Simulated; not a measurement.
# Simulated STM of Cr monolayer on Nb(110), started ferromagnetic, part 3 of 3

Wanted: filled- and empty-state images of Cr monolayer on Nb(110), started ferromagnetic.

Plane-wave DFT, PBE, built-in PAW (the session's first sound run).

So far, work function, upper face (eV): step 2 (relaxing the slab) 3.59.

In doubt: warnings of the run leave room for a lower electronic state (step 3), so energies may not be the lowest and differences between runs may mislead.

## 3. Images and spectra (continued)

Level of this step: plane-wave DFT, PBE, built-in PAW; Tersoff-Hamann images.

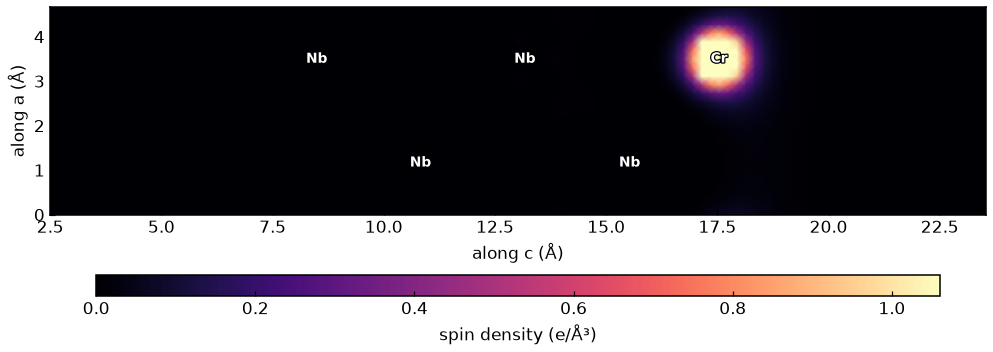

Spin density in the ca plane at fractional y = 0.000, with atoms of Nb and Cr within 0.2 Å of it. The map starts off the cell's origin, so that atoms lie inside it. The far vacuum is left out of the map.

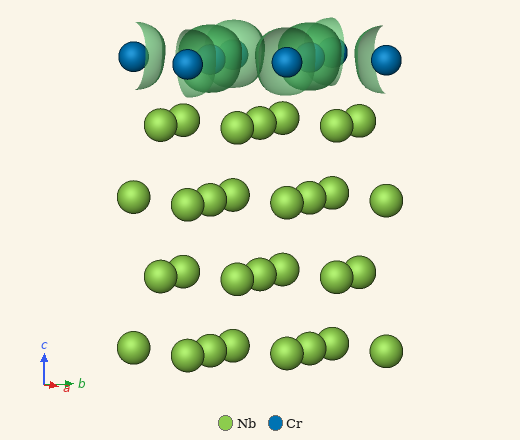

Surface of spin density = 0.11 e/Å³, which holds about 70 % of the integral of its size. 1×2×1 cells are drawn.

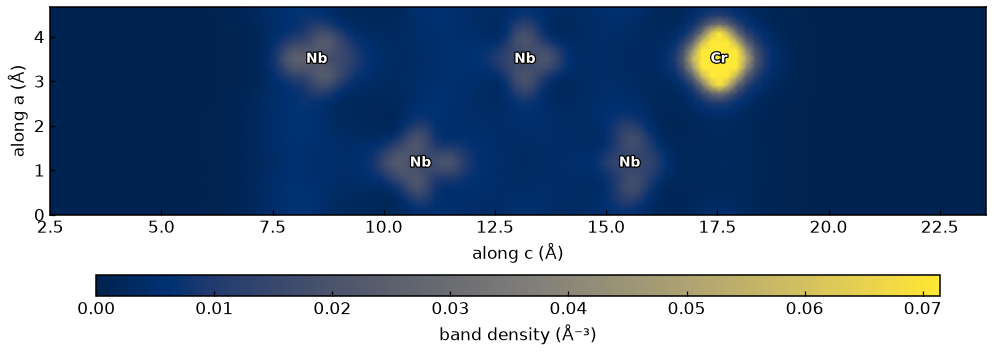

Band density in the ca plane at fractional y = 0.000, with atoms of Nb and Cr within 0.2 Å of it. The map starts off the cell's origin, so that atoms lie inside it. The far vacuum is left out of the map.

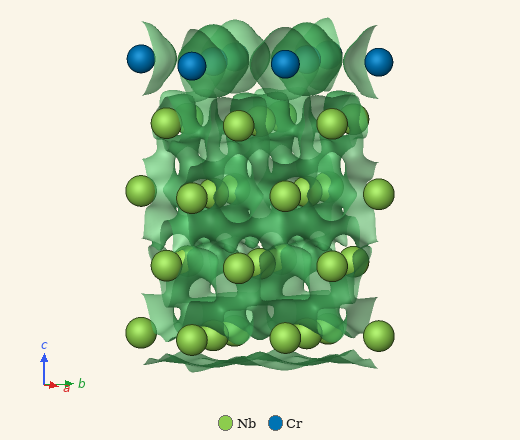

Surface of band density = 0.0053 Å⁻³, which holds about 70 % of the integral of its size. 1×2×1 cells are drawn.

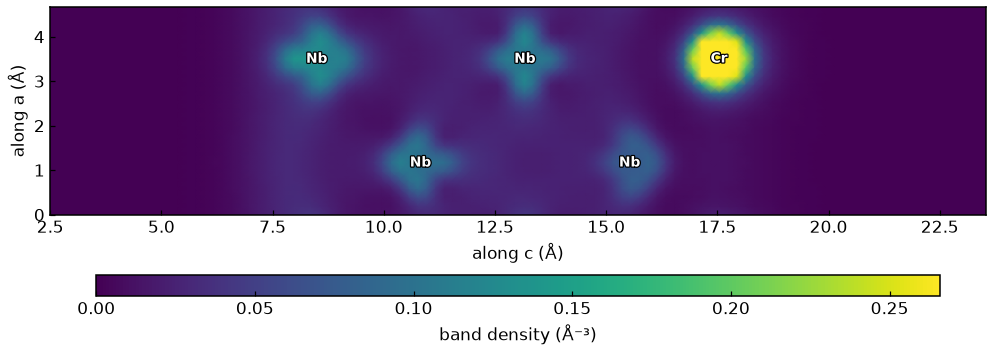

Band density in the ca plane at fractional y = 0.000, with atoms of Nb and Cr within 0.2 Å of it. The map starts off the cell's origin, so that atoms lie inside it. The far vacuum is left out of the map.

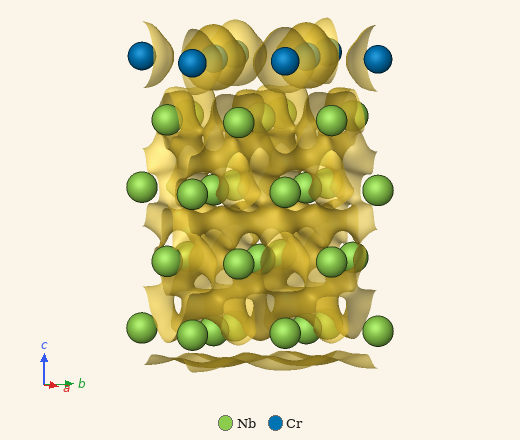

Surface of band density = 0.029 Å⁻³, which holds about 70 % of the integral of its size. 1×2×1 cells are drawn.

By hand: a state at energy E under a flat barrier decays with κ = 0.512 √(barrier in eV) Å⁻¹. For the window at +0.1 V the mean barrier is 3.56 − (+0.05) = 3.51 eV, so κ = 0.96 Å⁻¹ for states at the zone centre; the fit gives 0.98 Å⁻¹. It is larger, as for states with momentum along the surface, which decay faster.

Over the biases and setpoints the corrugation runs from 0.0026 to 0.11 Å.

## 4. Varying the input

A run with a changed input: it repeats the earlier run that gave the images with kpoints.mp_grid.grid from [14, 18, 1] to [3, 5, 1]; its output block differs too.

input.yaml reads:

```yaml
crystal:
  lattice:
    - [4.6669047558, 0.0, 0.0]
    - [0.0, 3.3, 0.0]
    - [0.0, 0.0, 26.1203839893]
  atoms:
    - { symbol: Nb, position: [0.0, 0.0, 0.3254163493] }
    - { symbol: Nb, position: [0.5, 0.5, 0.3254163493] }
    - { symbol: Nb, position: [0.0, 0.5, 0.4147508851] }
    - { symbol: Nb, position: [0.5, 0.0, 0.4147508851] }
    - { symbol: Nb, position: [0.0, 0.0, 0.5045963118] }
    - { symbol: Nb, position: [0.5, 0.5, 0.5045963118] }
    - { symbol: Nb, position: [0.0, 0.5, 0.5947728568] }
    - { symbol: Nb, position: [0.5, 0.0, 0.5947728568] }
    - { symbol: Cr, position: [0.0, 0.0, 0.6714603658], spin: 3.0 }
    - { symbol: Cr, position: [0.5, 0.5, 0.6714603658], spin: 3.0 }
magnetization:
  spin_polarized: true
kpoints:
  mp_grid: { grid: [3, 5, 1] }
hamiltonian:
  xc: pbe
scf:
  occupations: { method: fermi_dirac, width: 0.05 }
  convergence: { dr2_threshold: 1.0e-09 }
  n_extra_bands: 22
efield:
  axis: 3
  dipole_correction: true
  ramp_position: 0.97
  ramp_width: 0.06
output:
  band_densities: [{ e_range: [-0.5, 0] }, { e_range: [0, 0.5] }]
  write_potential: true
  write_density: true
  volumetric_format: npy
```

Launch:

```sh
$ dft run input.yaml --threads 4 --pin off --max-ram 6144MiB --backend cpu --events-out ev --progress --plain --runs-dir out
```

Numbers of over 12 decimals in the logs are rounded to 6 here.

Output:

```text
[...]
Crystal: 10 atoms, lattice volume = 402.274 Å³
Basis set: ecut = 420 eV, 7915 PW (Γ)
Bands: 88, of which v1, the nominal top of the filled ones, is band 66 counted from 1 (65 counted from 0)
Symmetry: 8 space group operations
k-points: 6 of 15
[...]
Starting moments: Σ|m| = 6 μB on 2 of 10 sites
[...]
SCF iter   1: F=—  HF=-43176.658257 eV  |F-HF|=—  |Δ(HF+E_count)|=         —  Δρ=6.11e-2 (↑6.11e-2 ↓2.98e-2)  dr2=1.53e2  dr2_m=2.37e0  M=2.889 μB ∫|m|=4.158 μB  β_m=0.58  ethr=3.10e-3  p=-0.000 e·Å  D=-4.60e-8 V/Å  ΔV_dip=0.00 eV  dr2_dipole=5.61e0  V_vac-E_F(+/−)=6.81/6.81 eV  ⟨swp⟩=9.0  Hψ=5140  notcnv=0  defer=1
[...]
SCF iter  21: F=-43168.127318 eV  HF=-43168.127318 eV  |F-HF|=1.46e-11  |Δ(HF+E_count)|=  4.37e-11  Δρ=4.35e-8 (↑4.35e-8 ↓4.22e-8)  dr2=4.79e-11  dr2_m=2.31e-12  M=1.014 μB ∫|m|=2.014 μB  ethr=1.00e-12  p=0.034 e·Å  D=1.52e-2 V/Å  ΔV_dip=-0.40 eV  dr2_dipole=3.86e-13  V_vac-E_F(+/−)=4.20/4.60 eV  ⟨swp⟩=11.8  Hψ=4586  notcnv=0
SCF 1 converged in 21 iterations: F = -43168.127318 eV  dr2 = 4.79e-11
[...]
Symmetry: 4 space group operations
[...]
SCF iter  13: F=-43168.771552 eV  HF=-43168.771552 eV  |F-HF|=0.00e0  |Δ(HF+E_count)|=    0.00e0  Δρ=1.18e-8 (↑1.06e-8 ↓1.18e-8)  dr2=3.27e-11  dr2_m=1.45e-14  M=0.000 μB ∫|m|=7.163 μB  ethr=1.00e-12  p=0.060 e·Å  D=2.72e-2 V/Å  ΔV_dip=-0.71 eV  dr2_dipole=1.57e-11  V_vac-E_F(+/−)=3.84/4.55 eV  ⟨swp⟩=1.0  Hψ=2160  notcnv=0
SCF 2 converged in 13 iterations: F = -43168.771552 eV  dr2 = 3.27e-11
[...]
SCF iter   2: F=-43168.771552 eV  HF=-43168.771552 eV  |F-HF|=1.16e-10  |Δ(HF+E_count)|=  5.82e-11  Δρ=7.34e-9 (↑7.34e-9 ↓7.29e-9)  dr2=1.33e-11  dr2_m=2.06e-14  M=0.000 μB ∫|m|=7.163 μB  ethr=1.00e-12  p=0.060 e·Å  D=2.72e-2 V/Å  ΔV_dip=-0.71 eV  dr2_dipole=6.09e-12  V_vac-E_F(+/−)=3.84/4.55 eV  ⟨swp⟩=11.2  Hψ=2865  notcnv=0
SCF 3 converged in 2 iterations: F = -43168.771552 eV  dr2 = 1.33e-11
WARN: the starting moments were not kept: 1 of 2 ended reversed and 1 kept their direction, counting a site from 0.1 of the cell's largest site moment. The largest reversed, site 8 (counted from 0, in the order of the report's site_moments_mub), started with +3.0 μB and closes at -2.7e0 μB in its sphere. The net magnetisation is 2.6e-8 μB in size, at most 0.1 of the 6 μB that the starting moments add up to as vectors [...]
[...]
SCF converged after 2 iterations
Magnetization: 0.0000 μB (66.0000 up, 66.0000 down)
Absolute magnetization: 7.1632 μB (∫|ρ↑−ρ↓|, with the PAW one-centre terms)
[...]
Per-site moments (μB) at R_I (Å): [(-0.032971, 1.178877), (0.032971, 1.178877), (-0.045190, 1.178877), (0.045190, 1.178877), (0.062403, 1.178877), (-0.062403, 1.178877), (0.259264, 1.070510), (-0.259264, 1.070510), (-2.704763, 1.070510), (2.704763, 1.070510)]
Free energy (F): -43168.771552 eV
[...]
Internal energy: -43168.679858 eV  (E = F + TS)
E sigma→0 (E₀):  -43168.725705 eV
Entropy (-TS):   -0.091694 eV (-9.169 meV/atom)
Fermi energy:    5.220419 eV
Dipole field:    D = 0.027170 V/Å  (p = 0.060402 e·Å, saw-weighted, corrected)
Work function:   Φ+ = 3.8426 eV   Φ− = 4.5522 eV
[...]
--- Band table (eV; the first three rows and the last of 12) ---
  k-point 0 ↑: bands = [... 62 lower, 5.0690, 5.2123, 5.2794, 5.3518, 5.9482, 6.0674, 6.1254, 6.3036, ... 18 higher]
  k-point 1 ↑: bands = [... 62 lower, 4.7299, 4.7606, 5.1197, 5.1430, 5.3855, 5.6613, 5.7071, 6.0616, ... 18 higher]
  k-point 2 ↑: bands = [... 62 lower, 4.5730, 4.6199, 4.6753, 5.0171, 5.0767, 5.1353, 5.3753, 5.5972, ... 18 higher]
  k-point 5 ↓: bands = [... 62 lower, 4.7741, 4.9714, 5.1124, 5.3766, 5.4759, 5.6501, 5.9220, 6.1865, ... 18 higher]
--- Band densities, each state counted as filled ---
  window                                       electrons  max residual (eV)  cut levels
  e_range: [-0.5, 0]                 4.066667 + 4.066667             9.3e-7           0
  e_range: [0, 0.5]                  2.933333 + 2.933333             9.2e-7           0
```

The job ended after 94 s (4 threads of Intel Xeon Platinum 8375C at 2.90GHz (Ice Lake), shared host; peak memory 1.5 GiB; 6 min of CPU time).

```
                                                   quantity  this run  earlier run  difference
                             work function, upper face (eV)     3.843        3.557        0.29
                             work function, lower face (eV)     4.552        4.545      0.0069
                              dipole along the normal (e·Å)   0.06040      0.08411      -0.024
                                          total moment (μB)   2.69e-8        5.513        -5.5
                             decay constant at -0.5 V (Å⁻¹)     1.120        1.034       0.086
               corrugation at -0.5 V, setpoint from 3 Å (Å)   0.08463       0.1145      -0.030
corrugation at -0.5 V, setpoint from 3 Å, polarised tip (Å)    0.1765       0.1561       0.020
                             decay constant at +0.5 V (Å⁻¹)     1.016       0.9435       0.072
               corrugation at +0.5 V, setpoint from 3 Å (Å)   0.05073     0.008989       0.042
```

What moves beyond 0.01 in its unit (for the dipole 0.5 % and 5e-5 e·Å, for corrugations under 0.1 Å a tenth of their size): total moment (-5.51 μB), dipole along the normal (-0.0237 e·Å), work function, upper face (+0.285 eV), corrugation at +0.5 V, setpoint from 3 Å (+0.0417 Å) and decay constant at -0.5 V (+0.0859 Å⁻¹), among others.

The change shows in the results, which are not taken further.

## 5. The same run with other settings

An input spoilt on purpose, to show how the run answers: it repeats the earlier run that gave the images with crystal.atoms[0].symbol from Nb to NBx, and scf.max_iter set to 60; its output block differs too.

Edit input.yaml of step 4 so:

```diff
@@ -6,3 +6,3 @@
   atoms:
-    - { symbol: Nb, position: [0.0, 0.0, 0.3254163493] }
+    - { symbol: NBx, position: [0.0, 0.0, 0.3254163493] }
     - { symbol: Nb, position: [0.5, 0.5, 0.3254163493] }
@@ -19,3 +19,3 @@
 kpoints:
-  mp_grid: { grid: [3, 5, 1] }
+  mp_grid: { grid: [14, 18, 1] }
 hamiltonian:
@@ -26,2 +26,3 @@
   n_extra_bands: 22
+  max_iter: 60
 efield:
```

Output:

```text
Error: YAML parse error: error: line 7 column 17: `NBx` is not an element symbol (H … Og, case-exact)
 --> <input>:7:17
  |
5 |     - [0.0, 0.0, 26.1203839893]
6 |   atoms:
7 |     - { symbol: NBx, position: [0.0, 0.0, 0.3254163493] }
  |                 ^ `NBx` is not an element symbol (H … Og, case-exact)
8 |     - { symbol: Nb, position: [0.5, 0.5, 0.3254163493] }
9 |     - { symbol: Nb, position: [0.0, 0.5, 0.4147508851] }
  |
```

Elapsed: 0.02 s, on 4 threads; peak memory 0.028 GiB.

The input was rejected at the start.

The program's message: “Error: YAML parse error: error: line 7 column 17: `NBx` is not an element symbol (H … Og, case-exact)”

The fault put into the input: an unknown element.

## 6. Summary of results

```yaml
work_function: 3.56 eV
filled_states_sample_bias_minus_0p1_v_setpoint_the_mean_density_at_3_a: corrugation 0.10 Å, highest over Cr
filled_states_sample_bias_minus_0p1_v_setpoint_the_mean_density_at_5_a: corrugation 0.012 Å, highest over Cr
filled_states_sample_bias_minus_0p5_v_setpoint_the_mean_density_at_3_a: corrugation 0.11 Å, highest over Cr
filled_states_sample_bias_minus_0p5_v_setpoint_the_mean_density_at_5_a: corrugation 0.012 Å, highest over Cr
filled_states_sample_bias_minus_1_v_setpoint_the_mean_density_at_3_a: corrugation 0.083 Å, highest over Cr
filled_states_sample_bias_minus_1_v_setpoint_the_mean_density_at_5_a: corrugation 0.0082 Å, too flat to name a site
empty_states_sample_bias_plus_0p1_v_setpoint_the_mean_density_at_3_a: corrugation 0.086 Å, highest over Cr
empty_states_sample_bias_plus_0p1_v_setpoint_the_mean_density_at_5_a: corrugation 0.0086 Å, too flat to name a site
empty_states_sample_bias_plus_0p5_v_setpoint_the_mean_density_at_3_a: corrugation 0.0090 Å, too flat to name a site
empty_states_sample_bias_plus_0p5_v_setpoint_the_mean_density_at_5_a: corrugation 0.0026 Å, too flat to name a site
empty_states_sample_bias_plus_1_v_setpoint_the_mean_density_at_3_a: corrugation 0.010 Å, highest over Nb
empty_states_sample_bias_plus_1_v_setpoint_the_mean_density_at_5_a: corrugation 0.0030 Å, too flat to name a site
```

What this shows: The bright spots lie over Cr in the filled states and over Cr or, by bias and height, over Nb in the empty states, with corrugations from 0.0026 to 0.11 Å. Between 3 and 5 Å the density falls as exp(−2κz) with κ from 0.90 to 1.08 Å⁻¹, so the current drops by a factor of 6.1 to 8.8 per ångström. A spin-polarised tip changes the corrugation; over all biases run the largest change is from 0.11 to 0.16 Å. Windows of 0.1 eV or less hold few states of the mesh, so their images are sensitive to sampling. The Tersoff-Hamann model takes an s-wave tip and leaves out forces between tip and sample. The in-plane cell was held at the value typed in, not relaxed. The program found another magnetic order that lies lower in at least one run, so the order shown is not the ground state. Spin-orbit coupling is left out. The program flags that a lower electronic or magnetic state may exist in some of these runs, so differences between them are in doubt.

[Logs are printed without paths, hosts, clocks, repeated set-up lines and the standing remarks that a program may print on its own settings, such as how far it seeks lower states.]

[Hosts, paths, dates, database ids (printed as entryN), source tags and the programs' standing remarks are cut or masked in the printed files.]
